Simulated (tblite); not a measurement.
# BSi₂H₆F: geometry relaxation (part 1 of 2)

System: BSi₂H₆F, SMILES B[SiH](F)[SiH3].
Method: GFN2-xTB, R-SCC (tblite 0.8.0).

The geometry comes from this level: GFN2-xTB.

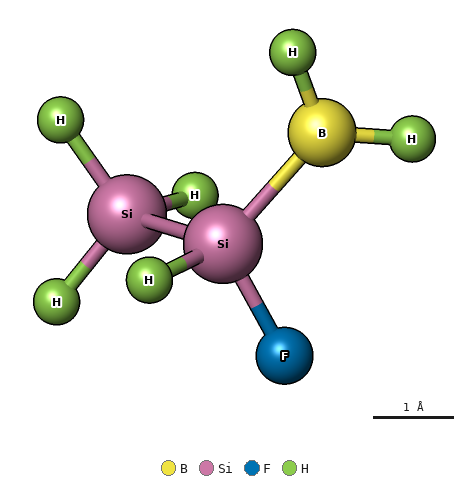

**Figure 1.** The starting structure (ball-and-stick view, seen at a tilt).

Summary

```tsv
quantity	value
outcome	converged
total energy	−12.508073 hartree
basis functions	32
largest force	0.001 eV/Å
HOMO	−9.80 eV
LUMO	−7.89 eV
dipole moment	1.93 D
hardware	1 thread of Intel Xeon @ 2.50GHz (Skylake/Cascade Lake), 189 GiB of memory available, shared host
wall time	1.7 s
peak memory	0.081 GiB
```

The input (xtb_job.py)
```python
import json
import numpy as np
from tblite.interface import Calculator
from tblite.interface import symbols_to_numbers
from scipy.optimize import minimize

symbols = list(map(str, np.loadtxt("input.xyz", skiprows=2, usecols=0, dtype=str, ndmin=1)))
numbers = np.array(symbols_to_numbers(symbols))
positions = np.loadtxt("input.xyz", skiprows=2, usecols=(1, 2, 3), ndmin=2) / 0.529177210903

calc = Calculator("GFN2-xTB", numbers, positions, charge=0, uhf=0)
calc.set("verbosity", 0)
calc.set("accuracy", 0.01)
last, frames, energies, grads = [None], [], [], []

def fun(x):
    calc.update(x.reshape(-1, 3))
    last[0] = calc.singlepoint(last[0])
    return float(last[0].get('energy')), last[0].get('gradient').ravel()

def show(x):
    e, g = fun(x)
    frames.append(x.reshape(-1, 3).tolist())
    energies.append(e)
    grads.append(g.reshape(-1, 3).tolist())
    print(f"{len(energies) - 1:4d} {e:16.9f} {np.abs(g).max():12.3e} {np.linalg.norm(g):12.3e}")

print("step      energy/Eh       max grad     grad norm")
show(positions.ravel())
opt = minimize(fun, positions.ravel(), jac=True, method="BFGS", callback=show, options={"gtol": 3e-05, "maxiter": 500})
print("converged:", opt.success, "-", opt.message)
fun(opt.x)
wfn = last[0]
final = opt.x.reshape(-1, 3)
print("final geometry (angstrom)")
for s, p in zip(symbols, final * 0.529177210903):
    print(f"{s:<2} {p[0]:12.6f} {p[1]:12.6f} {p[2]:12.6f}")
print(f"E(total): {wfn.get('energy') * 27.211386:.8f} eV")
eps = np.atleast_2d(wfn.get("orbital-energies")) * 27.211386
occ = np.atleast_2d(wfn.get("orbital-occupations"))
filled = occ.sum(axis=0) if eps.shape[0] == 1 else occ[0]
homo = np.nonzero(filled > 0.5)[0].max()
print(f"HOMO {eps[0, homo]:.4f} eV")
if homo + 1 < eps.shape[1]:
    print(f"LUMO {eps[0, homo + 1]:.4f} eV, gap {eps[0, homo + 1] - eps[0, homo]:.4f} eV")
mu = wfn.get("dipole") * 2.541746
print(f"Dipole moment: {np.linalg.norm(mu):.4f} D, components " + " ".join(f"{c:.4f}" for c in mu))
q = wfn.get("charges")
print("Charges:", " ".join(f"{s}{i + 1}={c:+.4f}" for i, (s, c) in enumerate(zip(symbols, q))))
out = {k: np.asarray(wfn.get(k)).tolist() for k in ("energy", "gradient", "charges", "dipole", "orbital-energies", "orbital-occupations")}
out.update(symbols=symbols, positions=(positions * 0.529177210903).tolist(), final=final.tolist(), frames=frames, step_energies=energies, grads=grads, success=bool(opt.success))
json.dump(out, open("results.json", "w"))
```

File input.xyz
```
10
start geometry
B     -0.290480     1.913310    -0.517620
Si     0.533570     0.168340    -0.664600
F      0.164490    -0.536950    -2.095950
Si    -0.185500    -1.372770     0.931020
H      0.035930     2.662410     0.319850
H     -1.188040     2.239570    -1.194410
H      2.001070     0.098170    -0.752680
H     -1.642590    -1.546830     0.935400
H      0.179690    -0.917440     2.276830
H      0.391870    -2.707820     0.762150
```

Command:
```bash
python xtb_job.py
```

Output
```
step      energy/Eh       max grad     grad norm
   0    -12.508068973    3.249e-04    5.571e-04
   1    -12.508069207    1.696e-04    3.039e-04
   2    -12.508069335    7.973e-05    1.985e-04
   3    -12.508069387    8.823e-05    2.165e-04
   4    -12.508069479    8.332e-05    2.277e-04
   5    -12.508069626    9.006e-05    2.209e-04
   6    -12.508069750    9.361e-05    1.963e-04
   7    -12.508069792    7.672e-05    1.743e-04
   8    -12.508069859    7.944e-05    1.761e-04
   9    -12.508069956    1.124e-04    2.522e-04
  10    -12.508070058    1.324e-04    3.048e-04
  11    -12.508070216    1.325e-04    3.177e-04
  12    -12.508070392    1.189e-04    2.871e-04
  13    -12.508070525    1.140e-04    2.701e-04
  14    -12.508070673    1.074e-04    2.989e-04
  15    -12.508070839    1.349e-04    3.375e-04
  16    -12.508071046    1.496e-04    3.517e-04
  17    -12.508071263    1.307e-04    3.442e-04
  18    -12.508071487    1.352e-04    3.553e-04
  19    -12.508071725    1.654e-04    3.830e-04
  20    -12.508071982    1.870e-04    3.788e-04
  21    -12.508072205    1.923e-04    3.150e-04
  22    -12.508072354    1.323e-04    2.504e-04
  23    -12.508072456    1.043e-04    2.328e-04
  24    -12.508072552    9.977e-05    2.356e-04
  25    -12.508072651    8.870e-05    2.265e-04
  26    -12.508072737    7.979e-05    2.008e-04
  27    -12.508072803    7.159e-05    1.876e-04
  28    -12.508072868    8.804e-05    1.990e-04
  29    -12.508072949    1.051e-04    2.224e-04
  30    -12.508073043    1.097e-04    2.230e-04
  31    -12.508073120    7.853e-05    1.733e-04
  32    -12.508073159    4.249e-05    1.124e-04
  33    -12.508073176    4.055e-05    8.662e-05
  34    -12.508073189    3.653e-05    8.649e-05
  35    -12.508073204    4.572e-05    1.002e-04
  36    -12.508073225    5.908e-05    1.132e-04
  37    -12.508073247    5.065e-05    1.050e-04
  38    -12.508073263    3.053e-05    7.404e-05
  39    -12.508073270    1.961e-05    5.076e-05
converged: True - Optimization terminated successfully.
final geometry (angstrom)
B     -0.291776     1.906441    -0.514416
Si     0.541500     0.167670    -0.670478
F      0.175164    -0.538612    -2.102344
Si    -0.186948    -1.366631     0.927853
H      0.034044     2.653680     0.325634
H     -1.200165     2.226550    -1.179055
H      2.008811     0.096462    -0.756490
H     -1.645154    -1.531706     0.932675
H      0.181317    -0.908315     2.271768
H      0.383215    -2.705549     0.764842
E(total): -340.36200986 eV
HOMO -9.8033 eV
LUMO -7.8932 eV, gap 1.9101 eV
Dipole moment: 1.9286 D, components 0.0241 1.2594 1.4605
Charges: B1=+0.1629 Si2=+0.4149 F3=-0.3181 Si4=+0.3718 H5=-0.1013 H6=-0.0865 H7=-0.1073 H8=-0.1119 H9=-0.1288 H10=-0.0958
```

Trajectory as extended XYZ (Å, eV, eV/Å), 40 frames, from step=0 to step=39
```
10
Properties=species:S:1:pos:R:3:forces:R:3 step=0 energy=-340.36190
B    -0.2905    1.9133   -0.5176   -0.0027  -0.0093  -0.0167
Si    0.5336    0.1683   -0.6646    0.0024   0.0079   0.0094
F     0.1645   -0.5370   -2.0960    0.0003  -0.0027  -0.0055
Si   -0.1855   -1.3728    0.9310   -0.0048   0.0044  -0.0017
H     0.0359    2.6624    0.3199    0.0013   0.0039   0.0092
H    -1.1880    2.2396   -1.1944    0.0025  -0.0037   0.0078
H     2.0011    0.0982   -0.7527    0.0002   0.0003  -0.0025
H    -1.6426   -1.5468    0.9354   -0.0022   0.0008   0.0007
H     0.1797   -0.9174    2.2768    0.0015   0.0002  -0.0019
H     0.3919   -2.7078    0.7621    0.0015  -0.0018   0.0011
10
Properties=species:S:1:pos:R:3:forces:R:3 step=1 energy=-340.36190
B    -0.2905    1.9132   -0.5178    0.0010  -0.0036  -0.0087
Si    0.5336    0.1684   -0.6645    0.0023   0.0042   0.0047
F     0.1645   -0.5370   -2.0960    0.0012  -0.0012  -0.0021
Si   -0.1855   -1.3727    0.9310   -0.0038   0.0028  -0.0014
H     0.0359    2.6625    0.3200   -0.0005  -0.0003   0.0045
H    -1.1880    2.2395   -1.1943   -0.0003  -0.0029   0.0053
H     2.0011    0.0982   -0.7527    0.0004   0.0003  -0.0023
H    -1.6426   -1.5468    0.9354   -0.0025   0.0008   0.0006
H     0.1797   -0.9174    2.2768    0.0014   0.0002  -0.0018
H     0.3919   -2.7078    0.7622    0.0009  -0.0005   0.0012
10
Properties=species:S:1:pos:R:3:forces:R:3 step=2 energy=-340.36191
B    -0.2905    1.9131   -0.5180    0.0041   0.0021  -0.0005
Si    0.5336    0.1685   -0.6644    0.0020   0.0001  -0.0007
F     0.1645   -0.5370   -2.0961    0.0022   0.0005   0.0017
Si   -0.1856   -1.3727    0.9310   -0.0025   0.0008  -0.0009
H     0.0359    2.6625    0.3201   -0.0020  -0.0041  -0.0002
H    -1.1880    2.2395   -1.1942   -0.0031  -0.0021   0.0026
H     2.0011    0.0982   -0.7528    0.0008   0.0003  -0.0021
H    -1.6427   -1.5468    0.9354   -0.0028   0.0008   0.0006
H     0.1797   -0.9174    2.2768    0.0012   0.0003  -0.0017
H     0.3919   -2.7079    0.7622    0.0000   0.0013   0.0012
10
Properties=species:S:1:pos:R:3:forces:R:3 step=3 energy=-340.36191
B    -0.2904    1.9131   -0.5181    0.0042   0.0031   0.0014
Si    0.5337    0.1686   -0.6644    0.0018  -0.0010  -0.0022
F     0.1646   -0.5370   -2.0961    0.0024   0.0008   0.0025
Si   -0.1857   -1.3726    0.9310   -0.0019   0.0001  -0.0008
H     0.0359    2.6624    0.3201   -0.0021  -0.0045  -0.0010
H    -1.1881    2.2394   -1.1941   -0.0035  -0.0019   0.0019
H     2.0011    0.0982   -0.7528    0.0012   0.0003  -0.0019
H    -1.6427   -1.5468    0.9354   -0.0028   0.0009   0.0005
H     0.1798   -0.9174    2.2767    0.0011   0.0004  -0.0017
H     0.3919   -2.7078    0.7622   -0.0003   0.0019   0.0011
10
Properties=species:S:1:pos:R:3:forces:R:3 step=4 energy=-340.36191
B    -0.2903    1.9131   -0.5182    0.0035   0.0036   0.0030
Si    0.5338    0.1686   -0.6643    0.0014  -0.0021  -0.0036
F     0.1646   -0.5370   -2.0960    0.0024   0.0009   0.0029
Si   -0.1858   -1.3726    0.9309   -0.0011  -0.0007  -0.0005
H     0.0359    2.6623    0.3201   -0.0018  -0.0043  -0.0013
H    -1.1881    2.2393   -1.1940   -0.0037  -0.0017   0.0012
H     2.0011    0.0982   -0.7529    0.0019   0.0001  -0.0016
H    -1.6428   -1.5468    0.9355   -0.0027   0.0009   0.0005
H     0.1798   -0.9174    2.2767    0.0009   0.0006  -0.0016
H     0.3919   -2.7078    0.7623   -0.0008   0.0026   0.0010
10
Properties=species:S:1:pos:R:3:forces:R:3 step=5 energy=-340.36191
B    -0.2901    1.9132   -0.5184    0.0014   0.0029   0.0045
Si    0.5339    0.1687   -0.6643    0.0009  -0.0029  -0.0046
F     0.1648   -0.5370   -2.0960    0.0022   0.0006   0.0024
Si   -0.1860   -1.3725    0.9308    0.0000  -0.0013  -0.0002
H     0.0357    2.6621    0.3202   -0.0010  -0.0029  -0.0008
H    -1.1883    2.2391   -1.1938   -0.0033  -0.0014   0.0003
H     2.0012    0.0982   -0.7530    0.0029  -0.0001  -0.0011
H    -1.6430   -1.5467    0.9355   -0.0021   0.0010   0.0003
H     0.1799   -0.9174    2.2765    0.0004   0.0008  -0.0014
H     0.3919   -2.7077    0.7623   -0.0016   0.0033   0.0007
10
Properties=species:S:1:pos:R:3:forces:R:3 step=6 energy=-340.36192
B    -0.2898    1.9132   -0.5186   -0.0022   0.0004   0.0048
Si    0.5342    0.1688   -0.6643    0.0006  -0.0027  -0.0043
F     0.1650   -0.5370   -2.0959    0.0014  -0.0005   0.0002
Si   -0.1863   -1.3724    0.9307    0.0010  -0.0011   0.0001
H     0.0356    2.6617    0.3204    0.0006  -0.0001   0.0007
H    -1.1886    2.2389   -1.1934   -0.0021  -0.0012  -0.0003
H     2.0014    0.0982   -0.7533    0.0040  -0.0005  -0.0004
H    -1.6434   -1.5466    0.9356   -0.0008   0.0012   0.0001
H     0.1800   -0.9173    2.2763   -0.0001   0.0012  -0.0011
H     0.3919   -2.7075    0.7625   -0.0022   0.0033   0.0001
10
Properties=species:S:1:pos:R:3:forces:R:3 step=7 energy=-340.36192
B    -0.2897    1.9133   -0.5186   -0.0032  -0.0011   0.0039
Si    0.5342    0.1688   -0.6644    0.0008  -0.0018  -0.0029
F     0.1651   -0.5370   -2.0958    0.0010  -0.0012  -0.0012
Si   -0.1864   -1.3724    0.9307    0.0007  -0.0001   0.0000
H     0.0355    2.6616    0.3204    0.0010   0.0010   0.0014
H    -1.1887    2.2388   -1.1933   -0.0014  -0.0013  -0.0001
H     2.0015    0.0983   -0.7534    0.0037  -0.0006  -0.0003
H    -1.6435   -1.5465    0.9356   -0.0002   0.0012   0.0001
H     0.1801   -0.9173    2.2762   -0.0003   0.0013  -0.0009
H     0.3919   -2.7075    0.7625   -0.0021   0.0024  -0.0001
10
Properties=species:S:1:pos:R:3:forces:R:3 step=8 energy=-340.36192
B    -0.2897    1.9133   -0.5186   -0.0041  -0.0032   0.0024
Si    0.5343    0.1687   -0.6645    0.0014   0.0000  -0.0006
F     0.1652   -0.5370   -2.0958    0.0005  -0.0021  -0.0033
Si   -0.1865   -1.3723    0.9306   -0.0001   0.0017  -0.0003
H     0.0355    2.6615    0.3205    0.0014   0.0019   0.0022
H    -1.1889    2.2386   -1.1931   -0.0004  -0.0013   0.0006
H     2.0016    0.0982   -0.7535    0.0027  -0.0006  -0.0001
H    -1.6436   -1.5465    0.9356    0.0006   0.0013   0.0000
H     0.1801   -0.9172    2.2761   -0.0004   0.0015  -0.0005
H     0.3918   -2.7073    0.7626   -0.0016   0.0007  -0.0004
10
Properties=species:S:1:pos:R:3:forces:R:3 step=9 energy=-340.36192
B    -0.2897    1.9132   -0.5185   -0.0044  -0.0058   0.0005
Si    0.5345    0.1687   -0.6646    0.0023   0.0026   0.0025
F     0.1654   -0.5371   -2.0959    0.0000  -0.0030  -0.0056
Si   -0.1866   -1.3723    0.9306   -0.0012   0.0045  -0.0009
H     0.0355    2.6614    0.3207    0.0013   0.0025   0.0024
H    -1.1891    2.2384   -1.1929    0.0010  -0.0014   0.0019
H     2.0019    0.0982   -0.7536    0.0006  -0.0006   0.0001
H    -1.6438   -1.5463    0.9357    0.0017   0.0015  -0.0001
H     0.1802   -0.9171    2.2759   -0.0005   0.0019   0.0001
H     0.3917   -2.7071    0.7626   -0.0007  -0.0021  -0.0009
10
Properties=species:S:1:pos:R:3:forces:R:3 step=10 energy=-340.36193
B    -0.2898    1.9131   -0.5183   -0.0036  -0.0068  -0.0004
Si    0.5348    0.1686   -0.6648    0.0027   0.0040   0.0039
F     0.1657   -0.5372   -2.0960   -0.0001  -0.0030  -0.0061
Si   -0.1867   -1.3721    0.9305   -0.0017   0.0062  -0.0014
H     0.0355    2.6613    0.3209    0.0007   0.0019   0.0016
H    -1.1894    2.2381   -1.1927    0.0018  -0.0015   0.0029
H     2.0023    0.0982   -0.7538   -0.0016  -0.0006   0.0003
H    -1.6440   -1.5461    0.9357    0.0025   0.0017  -0.0002
H     0.1802   -0.9170    2.2758   -0.0006   0.0022   0.0008
H     0.3915   -2.7069    0.7627   -0.0002  -0.0042  -0.0013
10
Properties=species:S:1:pos:R:3:forces:R:3 step=11 energy=-340.36193
B    -0.2900    1.9129   -0.5180   -0.0016  -0.0065  -0.0004
Si    0.5352    0.1686   -0.6651    0.0025   0.0045   0.0036
F     0.1660   -0.5374   -2.0962    0.0004  -0.0020  -0.0050
Si   -0.1870   -1.3719    0.9303   -0.0013   0.0068  -0.0019
H     0.0354    2.6611    0.3212   -0.0005   0.0001  -0.0003
H    -1.1898    2.2376   -1.1923    0.0025  -0.0016   0.0040
H     2.0028    0.0981   -0.7540   -0.0042  -0.0005   0.0005
H    -1.6443   -1.5458    0.9358    0.0030   0.0021  -0.0004
H     0.1803   -0.9167    2.2755   -0.0009   0.0027   0.0015
H     0.3912   -2.7066    0.7628    0.0000  -0.0056  -0.0017
10
Properties=species:S:1:pos:R:3:forces:R:3 step=12 energy=-340.36194
B    -0.2902    1.9125   -0.5177    0.0012  -0.0044   0.0005
Si    0.5357    0.1686   -0.6654    0.0012   0.0032   0.0010
F     0.1665   -0.5377   -2.0965    0.0015   0.0001  -0.0016
Si   -0.1873   -1.3714    0.9301    0.0008   0.0051  -0.0018
H     0.0354    2.6609    0.3216   -0.0021  -0.0026  -0.0028
H    -1.1903    2.2371   -1.1917    0.0023  -0.0017   0.0047
H     2.0034    0.0980   -0.7544   -0.0061  -0.0004   0.0006
H    -1.6446   -1.5454    0.9358    0.0030   0.0026  -0.0007
H     0.1804   -0.9163    2.2752   -0.0012   0.0032   0.0020
H     0.3909   -2.7062    0.7629   -0.0005  -0.0051  -0.0019
10
Properties=species:S:1:pos:R:3:forces:R:3 step=13 energy=-340.36194
B    -0.2903    1.9122   -0.5174    0.0029  -0.0019   0.0013
Si    0.5361    0.1686   -0.6656   -0.0007   0.0009  -0.0019
F     0.1668   -0.5379   -2.0968    0.0024   0.0019   0.0015
Si   -0.1875   -1.3711    0.9300    0.0031   0.0019  -0.0011
H     0.0353    2.6607    0.3218   -0.0029  -0.0041  -0.0039
H    -1.1906    2.2366   -1.1912    0.0015  -0.0017   0.0045
H     2.0038    0.0980   -0.7546   -0.0059  -0.0004   0.0007
H    -1.6447   -1.5451    0.9359    0.0026   0.0029  -0.0010
H     0.1804   -0.9160    2.2750   -0.0015   0.0034   0.0017
H     0.3907   -2.7061    0.7629   -0.0016  -0.0029  -0.0018
10
Properties=species:S:1:pos:R:3:forces:R:3 step=14 energy=-340.36194
B    -0.2904    1.9118   -0.5172    0.0038   0.0007   0.0014
Si    0.5365    0.1687   -0.6658   -0.0029  -0.0021  -0.0044
F     0.1672   -0.5381   -2.0970    0.0030   0.0034   0.0038
Si   -0.1877   -1.3707    0.9298    0.0055  -0.0023   0.0003
H     0.0352    2.6604    0.3220   -0.0028  -0.0045  -0.0036
H    -1.1908    2.2361   -1.1906    0.0000  -0.0017   0.0036
H     2.0040    0.0979   -0.7548   -0.0040  -0.0004   0.0007
H    -1.6449   -1.5447    0.9359    0.0021   0.0033  -0.0013
H     0.1805   -0.9156    2.2748   -0.0018   0.0033   0.0010
H     0.3904   -2.7060    0.7629   -0.0029   0.0003  -0.0015
10
Properties=species:S:1:pos:R:3:forces:R:3 step=15 energy=-340.36195
B    -0.2904    1.9114   -0.5169    0.0036   0.0026   0.0004
Si    0.5369    0.1688   -0.6660   -0.0047  -0.0046  -0.0048
F     0.1676   -0.5382   -2.0972    0.0029   0.0038   0.0040
Si   -0.1878   -1.3703    0.9295    0.0069  -0.0058   0.0019
H     0.0351    2.6601    0.3222   -0.0019  -0.0037  -0.0017
H    -1.1911    2.2356   -1.1900   -0.0018  -0.0016   0.0023
H     2.0042    0.0978   -0.7550   -0.0013  -0.0005   0.0007
H    -1.6449   -1.5443    0.9359    0.0020   0.0036  -0.0016
H     0.1804   -0.9152    2.2746   -0.0020   0.0030  -0.0001
H     0.3901   -2.7059    0.7628   -0.0039   0.0031  -0.0012
10
Properties=species:S:1:pos:R:3:forces:R:3 step=16 energy=-340.36195
B    -0.2905    1.9109   -0.5165    0.0024   0.0034  -0.0019
Si    0.5373    0.1688   -0.6664   -0.0055  -0.0061  -0.0026
F     0.1683   -0.5384   -2.0974    0.0021   0.0031   0.0018
Si   -0.1878   -1.3698    0.9293    0.0067  -0.0077   0.0036
H     0.0349    2.6596    0.3224   -0.0001  -0.0017   0.0017
H    -1.1915    2.2349   -1.1891   -0.0038  -0.0014   0.0007
H     2.0044    0.0977   -0.7552    0.0018  -0.0005   0.0008
H    -1.6450   -1.5436    0.9359    0.0024   0.0040  -0.0019
H     0.1804   -0.9145    2.2744   -0.0019   0.0025  -0.0011
H     0.3896   -2.7057    0.7628   -0.0040   0.0043  -0.0009
10
Properties=species:S:1:pos:R:3:forces:R:3 step=17 energy=-340.36196
B    -0.2905    1.9104   -0.5162    0.0008   0.0032  -0.0045
Si    0.5377    0.1688   -0.6669   -0.0045  -0.0059   0.0016
F     0.1690   -0.5385   -2.0977    0.0006   0.0014  -0.0023
Si   -0.1878   -1.3694    0.9291    0.0044  -0.0067   0.0045
H     0.0346    2.6590    0.3226    0.0017   0.0005   0.0050
H    -1.1921    2.2340   -1.1881   -0.0053  -0.0010  -0.0007
H     2.0048    0.0976   -0.7555    0.0036  -0.0005   0.0009
H    -1.6451   -1.5428    0.9359    0.0032   0.0043  -0.0023
H     0.1804   -0.9138    2.2741   -0.0016   0.0021  -0.0015
H     0.3890   -2.7054    0.7627   -0.0030   0.0027  -0.0008
10
Properties=species:S:1:pos:R:3:forces:R:3 step=18 energy=-340.36196
B    -0.2905    1.9099   -0.5158   -0.0006   0.0024  -0.0061
Si    0.5381    0.1686   -0.6674   -0.0021  -0.0042   0.0058
F     0.1698   -0.5386   -2.0981   -0.0009  -0.0005  -0.0063
Si   -0.1877   -1.3690    0.9289    0.0008  -0.0034   0.0044
H     0.0344    2.6584    0.3230    0.0031   0.0018   0.0069
H    -1.1927    2.2331   -1.1870   -0.0061  -0.0007  -0.0016
H     2.0052    0.0974   -0.7558    0.0035  -0.0004   0.0011
H    -1.6452   -1.5419    0.9358    0.0039   0.0044  -0.0025
H     0.1803   -0.9129    2.2738   -0.0009   0.0017  -0.0009
H     0.3883   -2.7051    0.7626   -0.0009  -0.0012  -0.0007
```
